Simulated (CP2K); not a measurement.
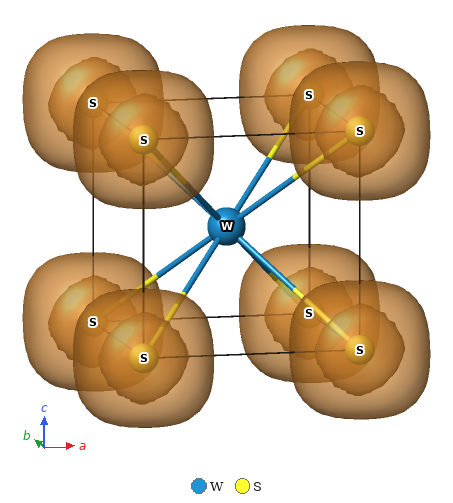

Figure 1: WS. Isosurface of the ELF at 0.7 (orange), seen slightly off an axis. Only the valence region is drawn (cores and ρ < 0.01 e/Å³ removed). Sticks mark near contacts.

Space group Pm-3m; a generated structure, not necessarily the stable one.

Method: CP2K, Kohn-Sham DFT of a periodic cell, PBE, GTH-PBE with UZH-TZVP basis.

Core electrons are replaced by pseudopotentials, and the valence fields are smoothed inside the atomic spheres.

```
W S
1.0
     3.00789    0.00000    0.00000
     0.00000    3.00789    0.00000
     0.00000    0.00000    3.00789
W S
1 1
Direct
  0.50000 0.50000 0.50000
  0.00000 0.00000 0.00000
```

> What do the ELF domains correspond to?

The ELF exceeds this value in one region wrapped around S (its valence shell), counted in one cell of 2 atoms. Any copies at cell faces, edges or corners count once.

Values along some short contacts:
W–S (2.60 Å): the ELF peaks at about 0.85 in the valence shell of S, 0.8 Å from its nucleus, and is about 0.35 at the midpoint.

Time and hardware: the PBE single point behind this (2 atoms in its input) took 48 s on one thread of Arm Neoverse V2. Launch command: `OMP_NUM_THREADS=1 cp2k.psmp -i ws_scf.inp -o ws_scf.out`. The host was shared, so the time is rough.
